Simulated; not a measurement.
## Run report: Co₃NiSi₈, band-structure calculation

The run: band-structure calculation of Co₃NiSi₈ (12 atoms in the cell). Method and program: DFT r2SCAN, scalar-relativistic, plane waves, PAW, no spin polarisation.

The structure was made by a generator, so it may or may not be a known phase. Figures and captions count atoms from 1; the log counts them from 0 in places.

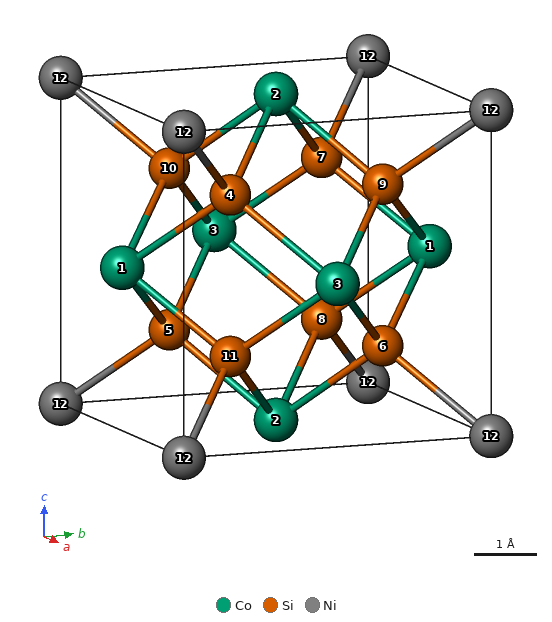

Figure 1. The structure (ball-and-stick view of the cell of the calculation, seen slightly off an axis; atoms are numbered from 1 in the order of the input).

**Key numbers**

- outcome: converged
- space group (tolerance 0.01 Å): Pm-3m (221)
- electrons treated: 101
- free energy: −26357.4809 eV
- Fermi energy: 12.791 eV
- gap on the k-point mesh: none (metallic)
- pressure: −4.79 GPa
- largest force (length of the vector): 0.020 eV/Å
- hardware: 1 thread of AMD EPYC (Zen 3), 64 GiB of memory available, shared host
- wall time: 3.7 min
- peak memory: 1.1 GiB

**Notes**

The run has no spin polarisation, so a magnetic state may lie lower.

**Input**
```yaml
crystal:
  lattice:
    - [5.3705818528, 0.0, 0.0]
    - [0.0, 5.3705818528, 0.0]
    - [0.0, 0.0, 5.3705818528]
  atoms:
    - { symbol: Co, position: [0.5, 0.0, 0.5] }
    - { symbol: Co, position: [0.5, 0.5, 0.0] }
    - { symbol: Co, position: [0.0, 0.5, 0.5] }
    - { symbol: Si, position: [0.7478573601, 0.2521426399, 0.7478573601] }
    - { symbol: Si, position: [0.2521426399, 0.2521426399, 0.2521426399] }
    - { symbol: Si, position: [0.7478573601, 0.7478573601, 0.2521426399] }
    - { symbol: Si, position: [0.2521426399, 0.7478573601, 0.7478573601] }
    - { symbol: Si, position: [0.2521426399, 0.7478573601, 0.2521426399] }
    - { symbol: Si, position: [0.7478573601, 0.7478573601, 0.7478573601] }
    - { symbol: Si, position: [0.2521426399, 0.2521426399, 0.7478573601] }
    - { symbol: Si, position: [0.7478573601, 0.2521426399, 0.2521426399] }
    - { symbol: Ni, position: [0.0, 0.0, 0.0] }
basis:
  ecutwfc: 500
kpoints:
  mp_grid: { grid: [8, 8, 8] }
  band_path:
    path:
      - [[0.0, 0.0, 0.0], [0.0, 0.5, 0.0], [0.5, 0.5, 0.0], [0.0, 0.0, 0.0], [0.5, 0.5, 0.5], [0.0, 0.5, 0.0]]
      - [[0.5, 0.5, 0.5], [0.5, 0.5, 0.0]]
    npoints: 10
hamiltonian:
  xc: r2scan
scf:
  occupations: { method: gaussian, width: 0.1 }
  n_extra_bands: 30
output:
  forces: true
  stress: true
  eigenvalues: true
  populations: true
  dos: { projected: true, de: 0.02, nscf_kmesh: { grid: [10, 10, 10] } }
  bader: false
  write_density: true
  write_potential: true
  elf: true
  volumetric_format: npy
```

Run as:
```bash
dft run input.yaml --threads 1 --pin off --max-ram 2560MiB --backend cpu --events-out ev --progress --plain --runs-dir out
```

**Log**
```
scf.n_extra_bands = 30 over 51 filled bands (N_el = 101.0): the run solves 81 bands
Engine: dft, x86_64-unknown-linux-gnu
Pseudopotentials: kind: paw
Pseudopotential: Co, paw, valence charge 17, recommended cutoff 500 eV (meta_gga), Co.paw
Pseudopotential: Si, paw, valence charge 4, recommended cutoff 500 eV (meta_gga), Si.paw
Pseudopotential: Ni, paw, valence charge 18, recommended cutoff 500 eV (meta_gga), Ni.paw
Functional definition: r2SCAN
  parameter k0 = 0.174
  parameter k1 = 0.065
  parameter a1 = 4.9479
  exchange = r2scan_x(k0 = k0, k1 = k1, a1 = a1)
  correlation = r2scan_c
Crystal: 12 atoms, lattice volume = 154.904 Å³
Basis set: ecut = 500 eV, 3887 PW (Γ), exchange–correlation on 160×160×160 points (64 copies of the dense FFT grid, shifted against one another)
Bands: 81, of which v1, the nominal top of the filled ones, is band 51 counted from 1 (50 counted from 0)
Symmetry: 48 space group operations
Space group: Pm-3m (ITA 221), of the structure as read, at distance tolerance 5.4e-5 Å
k-points: 35 of 512
Non-local potential: Co, projectors of the file, l = 0: 3, l = 1: 2, l = 2: 3, l = 3: 1
Non-local potential: Si, projectors of the file, l = 0: 2, l = 1: 2, l = 2: 2
Non-local potential: Ni, projectors of the file, l = 0: 3, l = 1: 2, l = 2: 3, l = 3: 1
PAW form: soft (Blöchl's): semilocal exchange-correlation on the pseudo side does not see the compensation charge
PAW frozen core: Co, regenerated for the run's functional (the file was generated under x = pbe(κ = 0.804, μ = 0.2195149727645171), c = pbe(β = 0.06672455060314922))
PAW frozen core: Si, regenerated for the run's functional (the file was generated under x = pbe(κ = 0.804, μ = 0.2195149727645171), c = pbe(β = 0.06672455060314922))
PAW frozen core: Ni, regenerated for the run's functional (the file was generated under x = pbe(κ = 0.804, μ = 0.2195149727645171), c = pbe(β = 0.06672455060314922))
PAW one-centre angular grid: Co, 590 points (default); XC on 160 Gauss nodes
PAW one-centre angular grid: Si, 302 points (default); XC on 160 Gauss nodes
PAW one-centre angular grid: Ni, 590 points (default); XC on 160 Gauss nodes
Initial density: superposition of atomic densities (neutral atoms: chi_scale 0, normalization atom), corrected by the library's trained network
Initial wavefunctions: pseudopotential atomic-orbital guess
Functional: x = r2scan, c = r2scan; τ floored in thin density (d = 2e-4 eV/Å³)
SCF iter   1: F=—  HF=-26357.187730 eV  |F-HF|=—  |Δ(HF+E_count)|=         —  Δρ=1.68e-2  dr2=3.65e-1  dr2_τ=2.61e-1  ethr=1.77e-3  ⟨swp⟩=5.7  Hψ=12167  notcnv=0  defer=355
preconditioner: auto → Kerker (q_TF=auto, 2.541 Å⁻¹)  [metal: Δε(μ)=0.017 eV  Ē_g=11.024 eV  σ=0.100 eV  W_gap=0.09  n_scr=32 (ndim 8)  ℏωp=24.8 eV  f_vac=0.003  D(μ)=3.70/eV (n_scr^D=26)]
SCF iter   2: F=—  HF=-26357.520567 eV  |F-HF|=—  |Δ(HF+E_count)|=   3.33e-1  Δρ=1.76e-2  dr2=2.84e-1  dr2_τ=1.93e-3  ethr=3.61e-4  ⟨swp⟩=2.0  Hψ=4681  notcnv=0  defer=826
SCF iter   3: F=—  HF=-26357.485181 eV  |F-HF|=—  |Δ(HF+E_count)|=   3.54e-2  Δρ=6.09e-3  dr2=5.12e-2  dr2_τ=2.19e-4  ethr=2.81e-4  ⟨swp⟩=2.0  Hψ=3068  notcnv=0  defer=826
SCF iter   4: F=—  HF=-26357.482817 eV  |F-HF|=—  |Δ(HF+E_count)|=   2.36e-3  Δρ=4.44e-3  dr2=2.29e-2  dr2_τ=1.19e-4  ethr=5.07e-5  ⟨swp⟩=2.0  Hψ=2642  notcnv=0  defer=826
SCF iter   5: F=—  HF=-26357.480998 eV  |F-HF|=—  |Δ(HF+E_count)|=   1.82e-3  Δρ=1.67e-3  dr2=2.70e-3  dr2_τ=1.86e-5  ethr=2.26e-5  ⟨swp⟩=2.0  Hψ=2714  notcnv=0  defer=826
SCF iter   6: F=—  HF=-26357.481012 eV  |F-HF|=—  |Δ(HF+E_count)|=   1.43e-5  Δρ=1.19e-3  dr2=1.48e-3  dr2_τ=9.65e-5  ethr=2.67e-6  ⟨swp⟩=1.3  Hψ=3384  notcnv=0  defer=826
SCF iter   7: F=—  HF=-26357.480846 eV  |F-HF|=—  |Δ(HF+E_count)|=   1.66e-4  Δρ=2.19e-4  dr2=3.67e-5  dr2_τ=3.37e-7  ethr=1.47e-6  ⟨swp⟩=2.0  Hψ=2583  notcnv=0  defer=826
SCF iter   8: F=—  HF=-26357.480886 eV  |F-HF|=—  |Δ(HF+E_count)|=   4.01e-5  Δρ=7.08e-5  dr2=5.84e-6  dr2_τ=1.50e-7  ethr=3.64e-8  ⟨swp⟩=2.0  Hψ=3767  notcnv=0  defer=826
SCF iter   9: F=—  HF=-26357.480887 eV  |F-HF|=—  |Δ(HF+E_count)|=   7.03e-7  Δρ=2.53e-5  dr2=7.70e-7  dr2_τ=1.13e-8  ethr=5.78e-9  ⟨swp⟩=2.0  Hψ=2810  notcnv=0  defer=826
SCF iter  10: F=-26357.480887 eV  HF=-26357.480887 eV  |F-HF|=8.06e-8  |Δ(HF+E_count)|=   3.38e-8  Δρ=8.27e-6  dr2=8.75e-8  dr2_τ=2.31e-9  ethr=9.90e-11  ⟨swp⟩=15.7  Hψ=23737  notcnv=0
SCF 1 converged in 10 iterations: F = -26357.480887 eV  dr2 = 8.75e-8
  greatest PAW one-centre occupation: 1.002 electrons in one spin orbital (limit 2), on the Co atom at site 0 (counted from 0), in its partial waves of l = 0
```

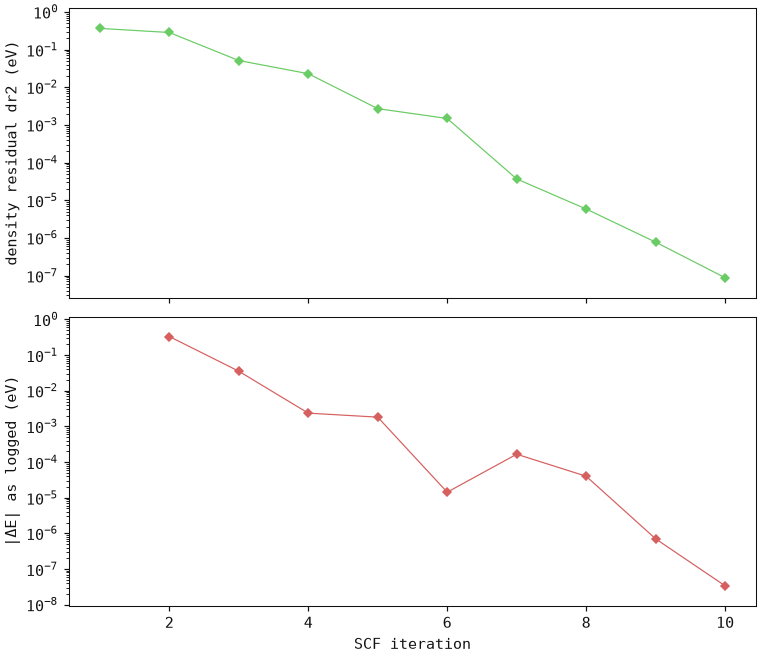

Figure 2. Convergence of the self-consistent field: density residual dr2 and size of the energy change against the SCF iteration. The residual falls at every step.

```
NSCF: frozen V_eff on 62 k-points
NSCF: frozen V_eff on 56 k-points
SCF converged after 10 iterations
Free energy (F): -26357.480887 eV
Harris-Foulkes:  -26357.480887 eV  (|F-HF|=8.06e-8)
Internal energy: -26357.462345 eV  (E = F + TS)
E sigma→0 (E₀):  -26357.471616 eV
Entropy (-TS):   -0.018542 eV (-1.545 meV/atom)
Fermi energy:    12.790906 eV
--- Per-component energies (eV) ---
  E_band       = -1298.758951
  E_kinetic    = 2015.005212
  E_local      = -17217.205746  (includes V_loc(G=0)·N_el)
  E_nonlocal   = 2184.165652
  E_hartree    = 7493.060229
  E_xc         = -981.451316
  E_vxc        = -1235.353309  (∫ρ·V_xc dr)
  E_paw        = -10369.628883  (= ΣΔE_a)
  E_vpaw       = -2103.772007  (= ΣTr[D̂ρ^β])
  E_aug_tail   = 0.000422  (compensation charges beyond the density's cutoff)
  E_vtau       = 72.256525  (kinetic-family band-sum trace: ∫τ·v_τ [+ j·A + Jᵃ·Aᵃ] dr)
  E_ewald      = -9479.610764
  E_core_change = -1.797151  (= ΣΔE_core)
  E_smearing   = -0.018542  (= −TS)
  E_closure    = 0.000000  (closes the sum)
  Σ components = -26357.480887   (vs F -26357.480887, Δ=0.00e0)
--- Forces (eV/Å), atoms counted from 1 ---
  atom   1  Co     0.00000000    -0.00000000     0.00000000
  atom   2  Co    -0.00000000    -0.00000000    -0.00000000
  atom   3  Co     0.00000000    -0.00000000     0.00000000
  atom   4  Si    -0.01136181     0.01136181    -0.01136181
  atom   5  Si     0.01136181     0.01136181     0.01136181
  atom   6  Si    -0.01136181    -0.01136181     0.01136181
  atom   7  Si     0.01136181    -0.01136181    -0.01136181
  atom   8  Si     0.01136181    -0.01136181     0.01136181
  atom   9  Si    -0.01136181    -0.01136181    -0.01136181
  atom  10  Si     0.01136181     0.01136181    -0.01136181
  atom  11  Si    -0.01136181     0.01136181     0.01136181
  atom  12  Ni    -0.00000000     0.00000000     0.00000000
  max |Σ_I F_I| component: 5.20e-18 eV/Å
--- Stress (GPa, compression-positive) ---
       -4.785862       0.000000       0.000000
        0.000000      -4.785862       0.000000
        0.000000       0.000000      -4.785862
  P = ⅓ Tr σ = -4.7859 GPa (-47.859 kbar)
--- Band table (eV; the first three rows and the last of 35) ---
  k-point 0: bands = ["-94.8875", "-85.5320", "-85.5320", "-85.5320", "-53.8064", "-53.8064", "-53.8064", "-47.3991", "-47.3991", "-47.3991", "-47.3892", "-47.3892", "-47.3892", "-47.3890", "-47.3890", "-47.3890", "-1.1090", "3.1900", "3.1900", "3.1900", "4.9457", "5.1293", "5.1293", "5.9977", "5.9977", "5.9977", "8.2931", "8.2931", "8.2931", "8.6869", "8.6869", "8.6869", "8.7995", "8.7995", "8.7995", "9.9328", "9.9328", "10.2346", "10.2346", "10.2346", "10.5702", "10.6772", "10.6772", "10.7020", "10.7020", "10.7020", "11.0436", "11.0436", "11.2734", "13.8177", "14.1666", "14.1666", "14.1666", "15.6269", "15.6697", "15.6697", "16.0941", "16.0941", "16.0941", "16.1302", "16.1302", "16.1302", "18.7542", "18.7542", "18.7542", "21.0672", "21.0672", "21.5846", "21.5846", "21.5846", "22.7455", "22.7455", "22.7455", "22.9159", "22.9159", "22.9159", "23.8430", "24.3170", "24.3170", "24.3312", "25.3917"]
  k-point 1: bands = ["-94.8875", "-85.5320", "-85.5320", "-85.5320", "-53.8064", "-53.8064", "-53.8064", "-47.3991", "-47.3991", "-47.3991", "-47.3892", "-47.3892", "-47.3892", "-47.3890", "-47.3890", "-47.3890", "-1.0260", "2.6454", "3.2549", "3.2549", "5.0759", "5.2066", "5.7217", "5.7723", "5.7723", "6.0603", "8.1612", "8.2896", "8.2896", "8.3259", "8.4200", "8.6874", "8.6874", "8.9708", "8.9708", "9.9358", "10.0544", "10.2288", "10.2958", "10.2958", "10.6789", "10.7024", "10.7620", "10.7666", "10.7666", "10.8154", "11.0411", "11.1529", "11.2989", "13.8402", "14.1937", "14.2680", "14.2680", "14.9834", "14.9834", "15.6689", "15.8038", "15.8641", "15.9043", "16.3106", "17.3789", "17.3789", "17.9411", "18.8553", "18.8553", "20.5960", "20.5960", "21.0802", "21.5577", "22.0002", "22.4127", "22.4127", "22.7483", "22.9076", "23.6262", "23.6262", "23.6530", "24.1931", "24.2725", "24.2844", "24.4448"]
  k-point 2: bands = ["-94.8875", "-85.5320", "-85.5320", "-85.5320", "-53.8064", "-53.8064", "-53.8064", "-47.3991", "-47.3991", "-47.3991", "-47.3893", "-47.3892", "-47.3892", "-47.3890", "-47.3890", "-47.3890", "-0.7779", "1.7535", "3.4478", "3.4478", "5.2695", "5.2695", "5.3132", "5.4365", "6.2452", "6.8819", "7.6227", "7.7160", "7.8194", "8.2880", "8.2880", "8.6072", "8.6072", "9.3958", "9.3958", "9.8815", "10.1646", "10.2181", "10.3696", "10.3696", "10.6842", "10.7034", "10.9650", "10.9730", "11.0309", "11.0309", "11.0745", "11.4199", "11.5139", "13.8740", "13.8804", "13.8804", "14.2504", "14.7290", "14.7290", "14.8162", "15.7293", "16.5015", "16.6042", "16.9554", "16.9886", "18.6829", "18.6829", "19.1433", "19.1433", "19.2238", "19.2238", "21.1176", "21.4864", "21.6184", "21.6184", "22.2541", "22.6543", "22.7625", "22.8427", "22.8868", "23.3989", "24.1496", "24.2116", "24.5814", "24.5814"]
  k-point 34: bands = ["-94.8875", "-85.5320", "-85.5320", "-85.5320", "-53.8064", "-53.8064", "-53.8064", "-47.4005", "-47.3983", "-47.3983", "-47.3899", "-47.3899", "-47.3899", "-47.3884", "-47.3884", "-47.3884", "2.3546", "2.3552", "2.3552", "2.3552", "2.8649", "3.0311", "3.0311", "3.0311", "8.6385", "8.6385", "8.6385", "8.7879", "8.7879", "8.9237", "8.9237", "8.9237", "10.1684", "10.1684", "10.1684", "10.3939", "10.3939", "10.4244", "10.8201", "10.8201", "10.8201", "11.0010", "11.0010", "11.0010", "11.9668", "11.9668", "11.9957", "11.9957", "11.9957", "12.1862", "12.1862", "12.1862", "15.5686", "15.8490", "15.8490", "15.8490", "15.9147", "15.9147", "15.9147", "16.0257", "16.0257", "16.2552", "16.2552", "16.2552", "17.2050", "17.2050", "17.2050", "17.2685", "23.3621", "23.3621", "23.3621", "23.3917", "23.3917", "23.6147", "23.6147", "23.6147", "24.3176", "24.5087", "24.5087", "24.5087", "25.4540"]
--- Löwdin populations: 12 sites ---
  site symbol       q [e]
     0     Co     16.7097
     1     Co     16.7097
     2     Co     16.7097
     3     Si      3.9863
     4     Si      3.9863
     5     Si      3.9863
     6     Si      3.9863
     7     Si      3.9863
     8     Si      3.9863
     9     Si      3.9863
    10     Si      3.9863
    11     Ni     17.5381
  spilling = 0.014281 (of n_electrons = 101.000000)
```

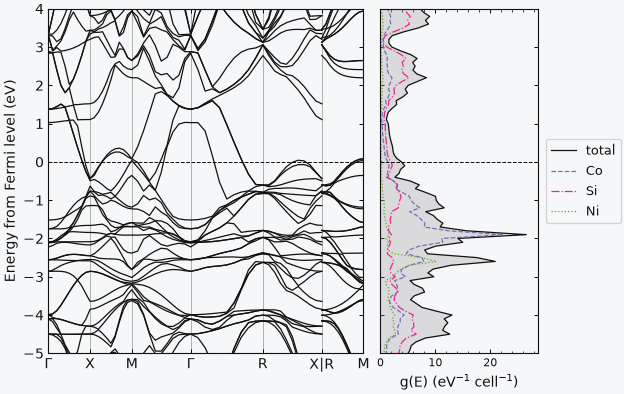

Figure 3. Band structure along Γ–X–M–Γ–R–X|R–M and density of states (projected on Löwdin-orthogonalised atomic shells), with energies from the Fermi level. Bands cross the Fermi level: a metal at this level of theory.

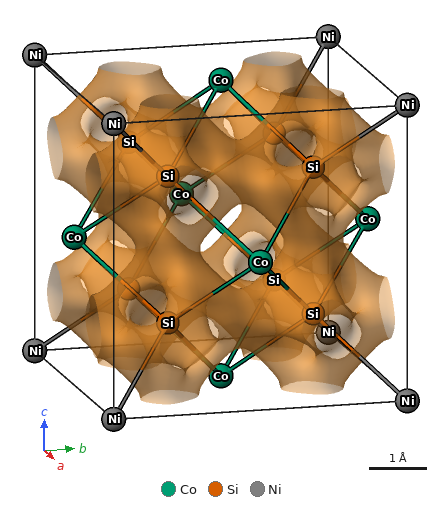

Figure 4. Isosurface of the ELF at 0.55 (orange), seen slightly off an axis. Only the valence region is drawn (cores and ρ < 0.01 e/Å³ removed). Sticks mark near contacts. The outline is the cell set on symmetry axes. Values along the shortest contacts: Co–Si (2.32 Å): the ELF is about 0.50 at the midpoint. Si–Ni (2.35 Å): the ELF peaks at about 0.75 between the atoms. In a PAW calculation such maps are meaningful between the atoms, not at the nuclei.

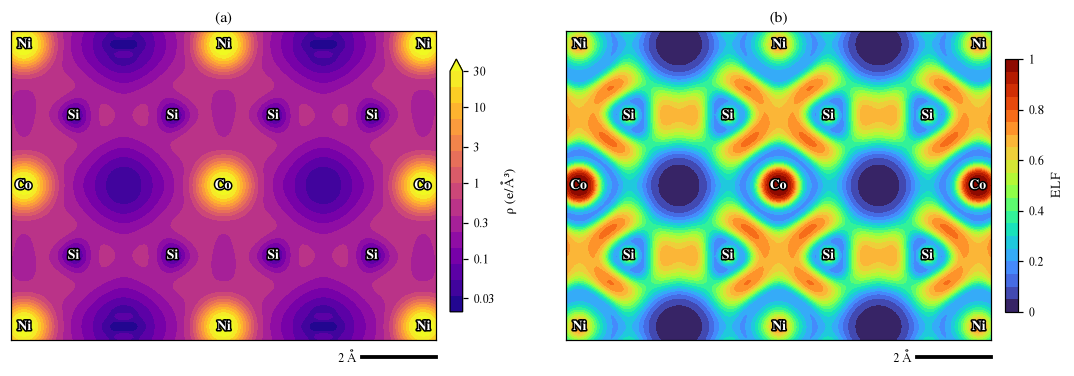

Figure 5. (a) valence pseudo-density; (b) electron localisation function on the (110) plane of the conventional cell. Co–Si (2.32 Å): ρ at the midpoint is about 0.5 e/Å³; the ELF is about 0.50 at the midpoint. Si–Ni (2.35 Å): ρ at the midpoint is about 0.47 e/Å³; the ELF peaks at about 0.75 between the atoms. The density dies away to nearly zero in the voids. The strong features right at Co and Ni lie inside the PAW spheres (semicore, d or f shells) and say nothing about bonding.
